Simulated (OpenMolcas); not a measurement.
# AlNH2Cl (SMILES [NH2][Al][Cl]): a chain of runs, part 2 of 4

OpenMolcas 26.06. Earlier steps stand in the parts before.

**4. An energy scan at CASPT2(3,3)/ANO-RCC-VDZP (DKH2, ipea shift 0.25 Eh, pt2 variant SS) (run 3)**

Contents of step3.input:

```
>>> COPY $CurrDir/step2.RasOrb $Project.RasOrb
>>> ForEach K in (1, 2, 3, 4, 5, 6, 7, 8, 9)

&GATEWAY
  Coord=$CurrDir/point$K.xyz
  Basis=ANO-RCC-VDZP
  Group=NoSym

&SEWARD

&RASSCF
  FileOrb=$Project.RasOrb
  Spin=2
  Nactel=3 0 0
  Inactive=18
  Ras2=3
  OrbListing=Nothing
  OrbAppear=Compact

&CASPT2
  Imaginary=0.2
  Frozen=11
>>> EndDo
```

Command:

```sh
$ export MOLCAS_MEM=1860
$ pymolcas step3.input > step3.log
```

Output:

```text
--- Start Module: gateway ---

                                              &GATEWAY

                       available to each process: 1.9 GB of memory, 1 thread

++    Symmetry information:
      ---------------------

                    Character Table for C1

                             E
                    a        1  x, y, xy, Rz, z, xz, Ry, yz, Rx, I
--

++    Basis set information:
      ----------------------

      Basis set label: N.ANO-RCC...3S2P1D.

      Electronic valence basis set:
      ------------------
      Associated Effective Charge   7.000000 au
      Associated Actual Charge      7.000000 au
      Nuclear Model: Point charge

      Shell  nPrim  nBasis  Cartesian Spherical Contaminant
         s      14       3        X
         p       9       2        X
         d       4       1                 X

      Basis set label: AL.ANO-RCC...4S3P1D.

      Electronic valence basis set:
      ------------------
      Associated Effective Charge  13.000000 au
      Associated Actual Charge     13.000000 au
      Nuclear Model: Point charge

      Shell  nPrim  nBasis  Cartesian Spherical Contaminant
         s      17       4        X
         p      12       3        X
         d       5       1                 X

      Basis set label: CL.ANO-RCC...4S3P1D.

      Electronic valence basis set:
      ------------------
      Associated Effective Charge  17.000000 au
      Associated Actual Charge     17.000000 au
      Nuclear Model: Point charge

      Shell  nPrim  nBasis  Cartesian Spherical Contaminant
         s      17       4        X
         p      12       3        X
         d       5       1                 X

      Basis set label: H.ANO-RCC...2S1P.

      Electronic valence basis set:
      ------------------
      Associated Effective Charge   1.000000 au
      Associated Actual Charge      1.000000 au
      Nuclear Model: Point charge

      Shell  nPrim  nBasis  Cartesian Spherical Contaminant
         s       8       2        X
         p       4       1        X
--

++    Molecular structure info:
      -------------------------

                    ************************************************
                    **** Cartesian Coordinates / bohr, angstrom ****
                    ************************************************

     Center  Label                x              y              z                     x              y              z
        1      N1              -0.753322       0.615299      -0.553612             -0.398641       0.325602      -0.292959
        2      AL2              1.045697      -0.808232       1.867316              0.553359      -0.427698       0.988141
        3      CL3              3.603708      -3.117481       0.832991              1.907000      -1.649700       0.440800
        4      H4              -2.159656       1.865541      -0.272988             -1.142841       0.987202      -0.144459
        5      H5              -0.502367       0.277038      -2.412914             -0.265841       0.146602      -1.276859

                    ***************************************
                    *    InterNuclear Distances / bohr    *
                    ***************************************

               1 N1            2 AL2           3 CL3           4 H4            5 H5
    1 N1       0.000000
    2 AL2      3.335237        0.000000
    3 CL3      5.902544        3.598038        0.000000
    4 H4       1.902533        4.690869        7.698706        0.000000
    5 H5       1.906411        4.679175        6.238470        3.138349        0.000000

                    *******************************************
                    *    InterNuclear Distances / angstrom    *
                    *******************************************

               1 N1            2 AL2           3 CL3           4 H4            5 H5
    1 N1       0.000000
    2 AL2      1.764931        0.000000
    3 CL3      3.123492        1.904000        0.000000
    4 H4       1.006777        2.482301        4.073980        0.000000
    5 H5       1.008829        2.476113        3.301256        1.660743        0.000000

                    **************************************
                    *    Valence Bond Angles / degree    *
                    **************************************
                          Atom centers                 Phi
                      4 H4       1 N1       5 H5       110.96
--

            Nuclear Potential Energy            127.02014804 au

--- Stop Module: gateway /rc=_RC_ALL_IS_WELL_ ---

--- Start Module: seward ---

                                              &SEWARD

                       available to each process: 1.9 GB of memory, 1 thread

               SEWARD will generate:
                  Multipole Moment integrals up to order  2
                  Kinetic Energy integrals
                  Nuclear Attraction integrals (point charge)
                  One-Electron Hamiltonian integrals
                  Velocity integrals
                  Relativistic Douglas-Kroll-Hess integrals:
                    - Parametrization         : EXP
                    - DKH order of Hamiltonian: 2
                    - DKH order of Properties : 0
                         - multipole moment operators
                         - electric potential operators
                         - contact operators
                  Orbital angular momentum around (  1.8084  -1.5397   0.8856 )
                  Velocity quadrupole around (  1.8084  -1.5397   0.8856 )
                  Atomic mean-field integrals
                  Two-Electron Repulsion integrals

[... 111 lines left out ...]
      Convergence after 45 iterations
[... 12 lines left out ...]
      conf/sym  111     Coeff  Weight
[... 14 lines left out ...]
      RASSCF energy for state  1                   -759.02028621
[... 42 lines left out ...]
      Dipole Moment (debye):
[... 125 lines left out ...]
      Imaginary shift                            0.20
[... 49 lines left out ...]
      Total energy:            -759.3768950256
[... 276 lines left out ...]
                                         RASSCF iterations: Energy and convergence statistics
[... 21 lines left out ...]
      energy=    -759.041471
[... 11 lines left out ...]
++    Final optimization conditions:
[... 17 lines left out ...]
      Von Neumann Entropy (Root   1) =  0.55113
[... 112 lines left out ...]
 ###    WARNING: User changed nr of frozen orbitals.                         ###
[... 87 lines left out ...]
      Reference energy:        -759.0414712323
[... 212 lines left out ...]
      Nuclear repulsion energy =  113.26808574
[... 88 lines left out ...]
      printout of CI-coefficients larger than  0.05 for root  1
[... 9 lines left out ...]
      *                                                    Final results                                                     *
[... 19 lines left out ...]
::    RASSCF root number  1 Total energy:   -759.03547051
[... 101 lines left out ...]
      Spin density orbitals for root   1 are written to the SPDORB.1 file
[... 97 lines left out ...]
  FINAL CASPT2 RESULT:
[... 30 lines left out ...]
::    CASPT2 Root  1     Total energy:   -759.39274830
[... 269 lines left out ...]
      Note: transformation to natural orbitals
[... 9 lines left out ...]
      Natural orbitals and occupation numbers for root  1
[... 20 lines left out ...]
      Final state energy(ies):
[... 103 lines left out ...]
      Natural orbitals for root   1 are written to the RASORB.1 file
[... 72 lines left out ...]
 Compute H0 matrices for state    1
[... 33 lines left out ...]
      Reference weight:           0.88043
[... 284 lines left out ...]
      Convergence after 17 iterations
[... 12 lines left out ...]
      conf/sym  111     Coeff  Weight
[... 17 lines left out ...]
      RASSCF energy for state  1                   -758.97306378
[... 42 lines left out ...]
      Dipole Moment (debye):
[... 125 lines left out ...]
      Imaginary shift                            0.20
[... 49 lines left out ...]
      Total energy:            -759.3298768797
[... 276 lines left out ...]
                                         RASSCF iterations: Energy and convergence statistics
[... 21 lines left out ...]
      energy=    -758.946461
[... 13 lines left out ...]
++    Final optimization conditions:
[... 17 lines left out ...]
      Von Neumann Entropy (Root   1) =  0.78566
[... 112 lines left out ...]
 ###    WARNING: User changed nr of frozen orbitals.                         ###
[... 86 lines left out ...]
      Reference energy:        -758.9464608220
[... 212 lines left out ...]
      Nuclear repulsion energy =   83.27840082
[... 88 lines left out ...]
      printout of CI-coefficients larger than  0.05 for root  1
[... 9 lines left out ...]
      *                                                    Final results                                                     *
[... 19 lines left out ...]
::    RASSCF root number  1 Total energy:   -758.94404806
[... 103 lines left out ...]
      Spin density orbitals for root   1 are written to the SPDORB.1 file
[... 96 lines left out ...]
  FINAL CASPT2 RESULT:
[... 30 lines left out ...]
::    CASPT2 Root  1     Total energy:   -759.28773563
[... 269 lines left out ...]
      Note: transformation to natural orbitals
[... 8 lines left out ...]
      Natural orbitals and occupation numbers for root  1
[... 20 lines left out ...]
      Final state energy(ies):
[... 105 lines left out ...]
      Natural orbitals for root   1 are written to the RASORB.1 file
[... 72 lines left out ...]
 Compute H0 matrices for state    1
[... 31 lines left out ...]
      Reference weight:           0.88398
[... 284 lines left out ...]
      Convergence after  9 iterations
[... 12 lines left out ...]
      conf/sym  111     Coeff  Weight
[... 14 lines left out ...]
      RASSCF energy for state  1                   -758.94353697
[... 42 lines left out ...]
      Dipole Moment (debye):
[... 44 lines left out ...]
      Natural Bond Order analysis for root number:  1

++    Natural Bond Order analysis
      ---------------------------
      Based on LoProp computed density
      -------------------------------------------------------------------------------------
      Atom A       Atom B       Bond Order
        N1           AL2            0.785
      -------------------------------------------------------------------------------------
      NBO located      1.570 electrons involved in    1 bonds.
      NBO located      0.996 non-bonded electrons on atom N1
      NBO located      1.009 non-bonded electrons on atom AL2
      NBO located      0.997 non-bonded electrons on atom AL2
      NBO located      1.000 non-bonded electrons on atom AL2
      NBO located      0.998 non-bonded electrons on atom AL2
      NBO located      0.999 non-bonded electrons on atom AL2
      NBO located      1.000 non-bonded electrons on atom CL3
      NBO located      1.000 non-bonded electrons on atom CL3
      NBO located      1.000 non-bonded electrons on atom CL3
      NBO located      1.000 non-bonded electrons on atom CL3
      NBO located      1.000 non-bonded electrons on atom CL3
      NBO located      1.000 non-bonded electrons on atom CL3
      The remaining    7.050 electrons are to be considered as diffuse
--

--

      Average orbitals are written to the RASORB file
      Natural orbitals for root   1 are written to the RASORB.1 file
      Spin density orbitals for root   1 are written to the SPDORB.1 file

--- Stop Module: rasscf /rc=_RC_ALL_IS_WELL_ ---

--- Start Module: caspt2 ---

                                              &CASPT2

                       available to each process: 1.9 GB of memory, 1 thread

 ###############################################################################
 ###    WARNING: User changed nr of frozen orbitals.                         ###
 ###############################################################################

++    Wave function specifications:
      -----------------------------

      Number of closed shell electrons          14
      Number of electrons in active shells       3
      Max number of holes in RAS1 space          0
      Max number of electrons in RAS3 space      0
      Number of inactive orbitals                7
      Number of active orbitals                  3
      Number of secondary orbitals              39
      Spin quantum number                      0.5
      State symmetry                             1
      Number of CSFs                             8
      Number of CASSCF root(s) available         1
      CASPT2 state passed to geometry opt.       1
      A file JOBMIX will be created
      This is a CASSCF or RASSCF reference function
--

++    Orbital specifications:
      -----------------------

      Symmetry species                           1
                                                 a
      Frozen orbitals                           11
      Inactive orbitals                          7
      Active orbitals                            3
      Secondary orbitals                        39
      Deleted orbitals                           0
      Number of basis functions                 60
--

++    CASPT2 specifications:
      ----------------------

      Type of calculation                        SS-CASPT2
      Fock operator                              state-specific
      IPEA shift                                 0.25
      Real shift                                 0.00
      Imaginary shift                            0.20
      The input orbitals will be transformed to quasi-canonical
--

--------------------------------------------------------------------------------
 Estimated memory requirements:
  POLY3 :                   250248
  RHS:                      287568
  SIGMA :                   315520
  PRPCTL:                        0
 Available workspace:    232488678

++ CASPT2 computation for group   1

********************************************************************************
 Multi-State initialization phase begins for group   1
--------------------------------------------------------------------------------
********************************************************************************
 Compute H0 matrices for state    1
--------------------------------------------------------------------------------
--------------------------------------------------------------------------------
 H0 matrices have been computed.

********************************************************************************
  CASPT2 EQUATION SOLUTION
--------------------------------------------------------------------------------

  Total nr of CASPT2 parameters:
   Before reduction:       88365
   After  reduction:       84000

 Variance of |WF0>:       1.0320180966

 The contributions to the second order correlation energy in atomic units.
-----------------------------------------------------------------------------------------------------------------------------
  IT.      VJTU        VJTI        ATVX        AIVX        VJAI        BVAT        BJAT        BJAI        TOTAL       RNORM
-----------------------------------------------------------------------------------------------------------------------------
   1    -0.000002   -0.000010   -0.000004   -0.009317   -0.013344   -0.009667   -0.039408   -0.267867   -0.339617    0.000922
   2    -0.000002   -0.000010   -0.000004   -0.009329   -0.013354   -0.009703   -0.039425   -0.267911   -0.339739    0.000072
   3    -0.000002   -0.000010   -0.000004   -0.009329   -0.013355   -0.009703   -0.039424   -0.267910   -0.339737    0.000007
-----------------------------------------------------------------------------------------------------------------------------

  FINAL CASPT2 RESULT:

      Reference energy:        -758.9435369705
      E2 (Non-variational):      -0.3397366927
      Shift correction:          -0.0023789476
      E2 (Variational):          -0.3421156404
      Total energy:            -759.2856526109
      Residual norm:              0.0000008958
      Reference weight:           0.88420

      Contributions to the CASPT2 correlation energy
      Active & Virtual Only:         -0.0097067732
      One Inactive Excited:          -0.0487556300
      Two Inactive Excited:          -0.2812742896

++ Denominators, etc.
--------------------------------------------------------------------------------------------------------------
 Report on small energy denominators, large coefficients, and large energy contributions.
CASE  SYMM ACTIVE-MIX  NON-ACTIVE INDICES          DENOMINATOR     RHS VALUE       COEFFICIENT     CONTRIBUTION
VJTU     1  Mu1.0001  In1.016                       0.23527396     -0.00002510      0.00006964     -0.00000000
VJTU     1  Mu1.0001  In1.017                       0.23522391     -0.00000002      0.00000003     -0.00000000
VJTU     1  Mu1.0001  In1.018                       0.14393469     -0.00000000      0.00000000     -0.00000000
[... 36 lines of this table left out ...]
BJAIM    1  Se1.043 In1.015 Se1.043 In1.018         2.84232294     -0.09627072      0.03384777     -0.00325855
--

   (Skipping property calculation,
    use PROP keyword to activate)
--

  Total CASPT2 energies:
::    CASPT2 Root  1     Total energy:   -759.28565261

  A NEW JOBIPH FILE NAMED 'JOBMIX' IS PREPARED.
********************************************************************************
--- Stop Module: caspt2 /rc=_RC_ALL_IS_WELL_ ---

>>> END FOREACH

.##################.
.# Happy landing! #.
.##################.

    Timing: Wall=36.66 User=32.15 System=3.32
```

It took 37 s on 1 thread of AMD EPYC 9R45 (Zen 5), shared host; peak memory 0.41 GiB.

The scan, from its lowest point:

```tsv
Cl3–Al2 (Å)	energy (kJ/mol)
1.904	57.2
2.116	0.0
2.328	15.6
2.645	83.4
3.068	180.7
3.597	269.9
4.232	291.3
5.079	294.9
6.348	296.8
```

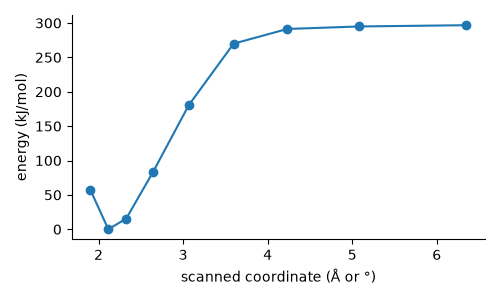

Energy along the scan.

(Part 2 of 4 ends here.)
